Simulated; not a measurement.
Density-of-states calculation of PrTe

System: PrTe (Fm-3m, 2 atoms in the cell).
Method: DFT PBE, scalar-relativistic, plane waves, PAW, no spin polarisation.

It belongs to a series of runs on one base structure; here: no spin, no U: the state that is screened.

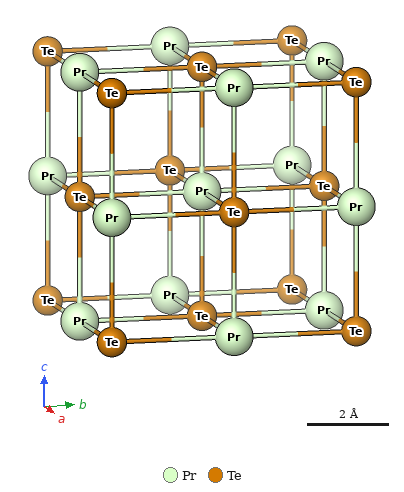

Figure 1. The input geometry (ball-and-stick view of the cell 4 times as large as that of the calculation, set on its symmetry axes, seen slightly off an axis).

### Input
```yaml
crystal:
  lattice:
    - [0.0, 3.1586008333, 3.1586008333]
    - [3.1586008333, 0.0, 3.1586008333]
    - [3.1586008333, 3.1586008333, 0.0]
  atoms:
    - { symbol: Pr, position: [0.5, 0.5, 0.5] }
    - { symbol: Te, position: [0.0, 0.0, 0.0] }
basis:
  ecutwfc: 420
  ecutrho_ratio: 4
kpoints:
  mp_grid: { grid: [4, 4, 4] }
hamiltonian:
  xc: pbe
scf:
  occupations: { method: gaussian, width: 0.05 }
  n_extra_bands: 19
output:
  forces: true
  stress: true
  eigenvalues: true
  populations: true
  hubbard: { sites: [{ species: Pr, l: f }] }
  dos: { projected: true, de: 0.02 }
  write_density: true
  write_potential: true
  elf: true
  volumetric_format: npy
```

Run as:
```bash
dft run input.yaml --threads 4 --pin off --max-ram 6144MiB --backend cpu --events-out ev --progress --plain --runs-dir out
```

### Output
```
Pr: projections on atomic orbitals take those of the free atom [Kr 4d10] 4f3 5s2 5p6 5d0 6s2, of charge +0.00 (hamiltonian.pseudopotentials.projection_atoms); the dataset's partial waves leave at most 1.4e-3 of an orbital's norm unspanned inside its sphere
scf.n_extra_bands = 19 over 15 filled bands (N_el = 29.0): the run solves 34 bands
Engine: dft, aarch64-unknown-linux-gnu
Pseudopotentials: kind: paw
Pseudopotential: Pr, paw, valence charge 13, recommended cutoff 420 eV (normal), Pr.paw
Pseudopotential: Te, paw, valence charge 16, recommended cutoff 420 eV (normal), Te.paw
Functional definition: PBE
  parameter kappa = 0.804
  parameter beta = 0.06672455060314922
  exchange = pbe_x(kappa = kappa, mu = beta*pi^2/3)
  correlation = pbe_c(beta = beta)
Crystal: 2 atoms, lattice volume = 63.025 Å³
Basis set: ecut = 420 eV, 1243 PW (Γ), exchange–correlation on 60×60×60 points (8 copies of the dense FFT grid, shifted against one another)
Bands: 34, of which v1, the nominal top of the filled ones, is band 15 counted from 1 (14 counted from 0)
Symmetry: 48 space group operations
Space group: Fm-3m (ITA 225), of the structure as read, at distance tolerance 4.0e-5 Å
k-points: 8 of 64
Non-local potential: Pr, projectors of the file, l = 0: 3, l = 1: 2, l = 2: 2, l = 3: 3
Non-local potential: Te, projectors of the file, l = 0: 2, l = 1: 2, l = 2: 2, l = 3: 2
PAW form: soft (Blöchl's): semilocal exchange-correlation on the pseudo side does not see the compensation charge
PAW one-centre angular grid: Pr, 590 points (default); XC on 64 Gauss nodes
PAW one-centre angular grid: Te, 590 points (default); XC on 64 Gauss nodes
Initial density: superposition of atomic densities (neutral atoms: chi_scale 0, normalization atom), corrected by the library's trained network
Initial wavefunctions: pseudopotential atomic-orbital guess
Functional: x = pbe(κ = 0.804, μ = 0.2195149727645171), c = pbe(β = 0.06672455060314922)
SCF iter   1: F=—  HF=-13916.679818 eV  |F-HF|=—  |Δ(HF+E_count)|=         —  Δρ=1.30e-2  dr2=1.12e-1  ethr=1.77e-3  ⟨swp⟩=5.8  Hψ=1277  notcnv=0  defer=17
preconditioner: auto → Kerker (q_TF=auto, 2.397 Å⁻¹)  [metal: Δε(μ)=0.012 eV  Ē_g=14.738 eV  σ=0.050 eV  W_gap=0.14  n_scr=14 (ndim 8)  ℏωp=19.3 eV  f_vac=0.000  D(μ)=27.30/eV (n_scr^D=724)]
SCF iter   2: F=—  HF=-13916.671929 eV  |F-HF|=—  |Δ(HF+E_count)|=   7.89e-3  Δρ=7.31e-3  dr2=3.78e-2  ethr=3.85e-4  ⟨swp⟩=2.0  Hψ=385  notcnv=0  defer=39
SCF iter   3: F=—  HF=-13916.668791 eV  |F-HF|=—  |Δ(HF+E_count)|=   3.14e-3  Δρ=6.77e-4  dr2=3.45e-4  ethr=1.30e-4  ⟨swp⟩=2.0  Hψ=270  notcnv=0  defer=50
SCF iter   4: F=—  HF=-13916.668721 eV  |F-HF|=—  |Δ(HF+E_count)|=   7.00e-5  Δρ=3.76e-4  dr2=8.08e-5  ethr=1.19e-6  ⟨swp⟩=2.2  Hψ=316  notcnv=0  defer=50
SCF iter   5: F=—  HF=-13916.668749 eV  |F-HF|=—  |Δ(HF+E_count)|=   2.73e-5  Δρ=1.39e-4  dr2=1.02e-5  ethr=2.79e-7  ⟨swp⟩=2.4  Hψ=323  notcnv=0  defer=50
SCF iter   6: F=—  HF=-13916.668748 eV  |F-HF|=—  |Δ(HF+E_count)|=   6.85e-7  Δρ=1.02e-4  dr2=2.05e-6  ethr=3.52e-8  ⟨swp⟩=2.0  Hψ=310  notcnv=0  defer=50
SCF iter   7: F=—  HF=-13916.668749 eV  |F-HF|=—  |Δ(HF+E_count)|=   7.73e-7  Δρ=2.02e-5  dr2=3.42e-7  ethr=7.06e-9  ⟨swp⟩=2.6  Hψ=321  notcnv=0  defer=50
SCF iter   8: F=-13916.668749 eV  HF=-13916.668749 eV  |F-HF|=4.08e-9  |Δ(HF+E_count)|=   6.42e-8  Δρ=6.23e-6  dr2=7.82e-9  ethr=3.45e-10  ⟨swp⟩=13.5  Hψ=1850  notcnv=0
SCF 1 converged in 8 iterations: F = -13916.668749 eV  dr2 = 7.82e-9
  greatest PAW one-centre occupation: 0.998 electrons in one spin orbital (limit 2), on the Te atom at site 1 (counted from 0), in its partial waves of l = 2
```

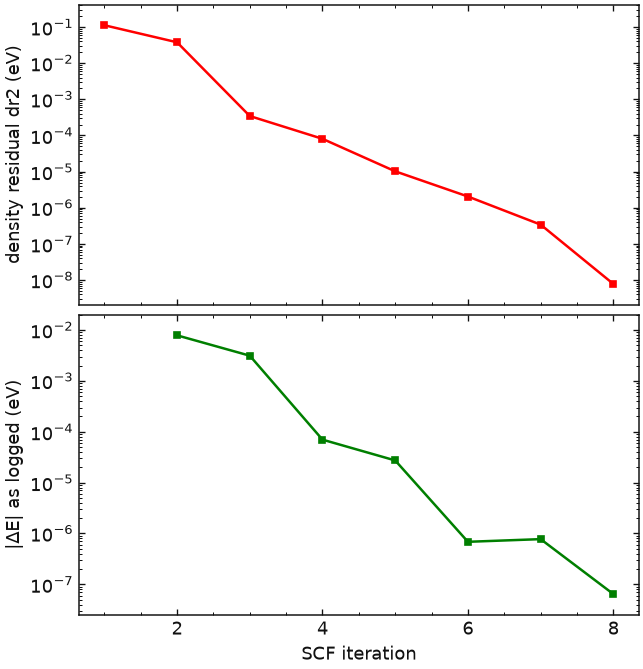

Figure 2. Convergence of the self-consistent field: density residual dr2 and size of the energy change against the SCF iteration. The residual falls at every step.

```
SCF converged after 8 iterations
Free energy (F): -13916.668749 eV
Harris-Foulkes:  -13916.668749 eV  (|F-HF|=4.08e-9)
Internal energy: -13916.633461 eV  (E = F + TS)
E sigma→0 (E₀):  -13916.651105 eV
Entropy (-TS):   -0.035288 eV (-17.644 meV/atom)
Fermi energy:    12.068172 eV
--- Per-component energies (eV) ---
  E_band       = -250.297094
  E_kinetic    = 523.969840
  E_local      = -1808.744196  (includes V_loc(G=0)·N_el)
  E_nonlocal   = -245.335811
  E_hartree    = 1005.937706
  E_xc         = -347.968768
  E_vxc        = -349.758209  (∫ρ·V_xc dr)
  E_paw        = -10307.010938  (= ΣΔE_a)
  E_vpaw       = -382.302797  (= ΣTr[D̂ρ^β])
  E_aug_tail   = -0.000201  (compensation charges beyond the density's cutoff)
  E_ewald      = -2737.481093
  E_smearing   = -0.035288  (= −TS)
  E_closure    = 0.000000  (closes the sum)
  Σ components = -13916.668749   (vs F -13916.668749, Δ=0.00e0)
--- Forces (eV/Å), atoms counted from 1 ---
  atom   1  Pr     0.00000000     0.00000000     0.00000000
  atom   2  Te    -0.00000000     0.00000000     0.00000000
  max |Σ_I F_I| component: 3.16e-29 eV/Å
--- Stress (GPa, compression-positive) ---
       -0.761205       0.000000       0.000000
       -0.000000      -0.761205       0.000000
        0.000000       0.000000      -0.761205
  P = ⅓ Tr σ = -0.7612 GPa (-7.612 kbar)
--- Band table (eV; the first three rows and the last of 8) ---
  k-point 0: bands = ["-25.2105", "-25.2105", "-25.1860", "-25.1860", "-25.1860", "-24.1467", "-6.1868", "-6.1868", "-6.1868", "-0.1899", "9.9446", "9.9446", "9.9446", "12.0154", "12.2580", "12.2580", "12.2580", "12.4151", "12.4151", "12.4151", "12.8060", "12.8060", "12.8060", "13.0779", "13.0779", "14.0872", "18.1019", "23.8615", "23.8615", "23.8615", "24.4393", "24.4393", "24.4393", "27.7076"]
  k-point 1: bands = ["-25.2107", "-25.2107", "-25.1858", "-25.1856", "-25.1856", "-24.1385", "-6.3862", "-6.1912", "-6.1912", "0.3439", "8.1515", "9.0335", "9.0335", "11.8776", "12.1047", "12.1047", "12.2333", "12.2355", "12.2355", "12.2621", "13.3771", "13.3925", "13.3925", "15.5724", "15.5724", "16.3381", "19.3568", "20.8768", "20.8768", "21.0456", "24.3505", "24.3505", "26.3217", "28.0767"]
  k-point 2: bands = ["-25.2109", "-25.2109", "-25.1856", "-25.1853", "-25.1853", "-24.1302", "-6.5670", "-6.1955", "-6.1955", "0.9359", "6.8746", "8.4284", "8.4284", "11.9707", "12.0748", "12.0748", "12.1827", "12.1827", "12.2308", "12.2661", "14.6550", "14.6550", "14.8544", "14.9653", "18.0698", "18.0698", "18.4153", "18.4153", "21.3548", "22.5767", "22.5767", "23.9403", "24.4535", "27.4012"]
  k-point 7: bands = ["-25.2213", "-25.2104", "-25.1855", "-25.1855", "-25.1847", "-24.1125", "-6.3586", "-6.3586", "-6.3141", "0.5323", "8.2298", "8.6468", "8.6468", "11.9649", "11.9649", "12.1406", "12.1406", "12.1839", "12.2190", "12.2722", "13.7571", "13.7571", "14.8351", "15.5479", "15.6030", "19.5393", "19.6577", "19.9581", "19.9581", "22.7523", "22.9837", "22.9837", "26.6165", "26.7263"]
--- Löwdin populations: 2 sites ---
  site symbol       q [e]
     0     Pr     13.2794
     1     Te     15.6804
  spilling = 0.001387 (of n_electrons = 29.000000)
--- Occupation matrices: 1 shell (Löwdin-built; ε = 2.00e-2, provisional) ---
  Pr0 f_4F: site group Oh (m-3m)
  Pr0 f_4F -      Tr n = 1.2757  λ = 0.164 0.164 0.164 0.179 0.202 0.202 0.202  [4× z(x2-y2) 0.25 (T2u 0.75) T2u(0.75) | 3× z3 0.33 (T1u 1.00) T1u(1.00)]
  Tr n, λ and their labels are of the run-group-symmetrised matrices; stabiliser: 96 of 96 elements of G0×{1,Θ} (closed), max defect 9.9e-16 at τ = 4.2e-3
```

### File populations.tsv
```
# site	symbol	l	j	q
# orbitals = lowdin
# n_electrons = 29.000000
# spilling = 0.001387
# projection_atom_Pr: [Kr 4d10] 4f3 5s2 5p6 5d0 6s2
0	Pr	0_5S	-	1.967123
0	Pr	0_6S	-	0.398164
0	Pr	1_5P	-	5.983552
0	Pr	2_5D	-	2.379220
0	Pr	3_4F	-	2.551377
1	Te	0_5S	-	1.539937
1	Te	1_5P	-	4.145507
1	Te	2_4D	-	9.994906
```

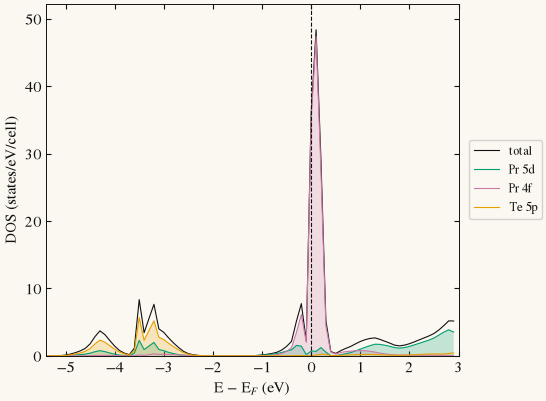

Figure 3. Density of states (projected on Löwdin-orthogonalised atomic shells), with energies from the Fermi level. There are states at the Fermi level: a metal at this level of theory.

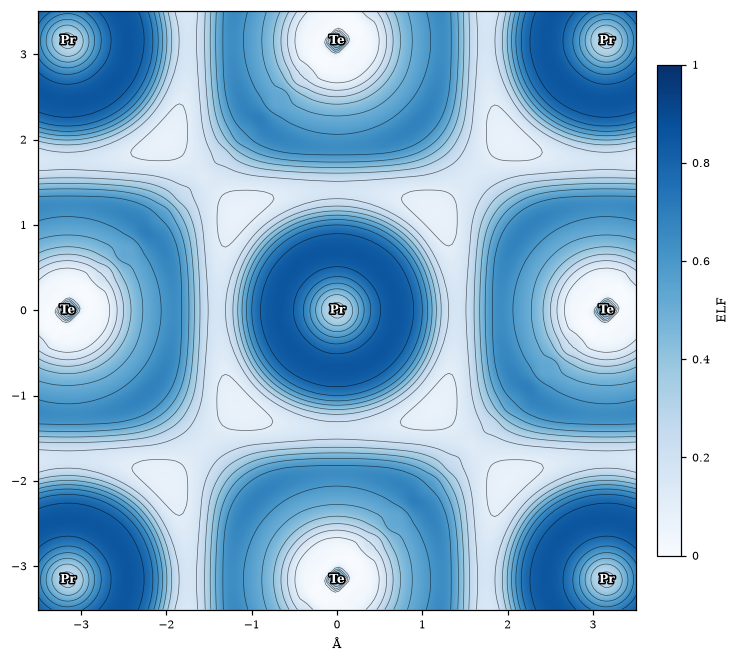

Figure 4. ELF on the (100) plane of the conventional cell. Atoms in the plane: Pr and Te. Pr–Te (3.16 Å): the ELF peaks at about 0.65 in the valence shell of Te, 1.2 Å from its nucleus, and drops to about 0.15 between the two atoms (no shared pair; the contact is polar). The strong features right at Pr lie inside the PAW spheres (semicore, d or f shells) and say nothing about bonding. The fields are those of the smooth PAW valence density.

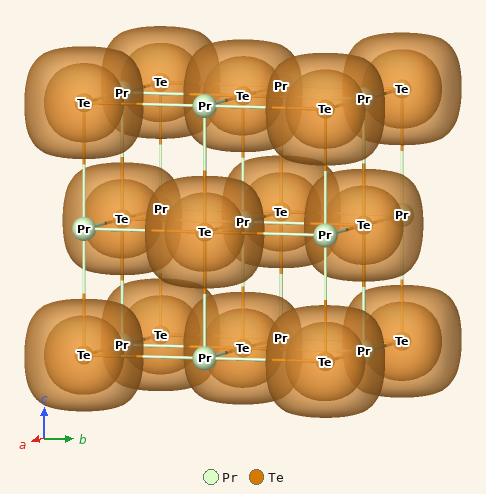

Figure 5. Isosurface of the ELF at 0.55 (orange), seen at an oblique angle. Only the valence region is drawn (cores and ρ < 0.01 e/Å³ removed). Sticks mark near contacts. The outline is the cell set on symmetry axes. Along the contacts the grid gives the following. Pr–Te (3.16 Å): the ELF peaks at about 0.65 in the valence shell of Te, 1.2 Å from its nucleus, and drops to about 0.15 between the two atoms; no shared pair; the contact is polar.

### Key numbers

| quantity | value |
| --- | --- |
| outcome | converged |
| space group (tolerance 0.01 Å) | Fm-3m (225) |
| electrons treated | 29 |
| free energy | −13916.6687 eV |
| Fermi energy | 12.068 eV |
| gap on the k-point mesh | none (metallic) |
| pressure | −0.76 GPa |
| largest force (length of the vector) | under 0.001 eV/Å |
| hardware | 4 threads of Arm Neoverse V1, 24 GiB of memory available, shared host |
| wall time | 0.77 s (CPU time 2.1 s) |
| peak memory | 0.35 GiB |

### Remarks

The f shell of Pr is treated without spin polarisation, U or localised f states, so volume, moduli and energies can differ much from those of the real material.
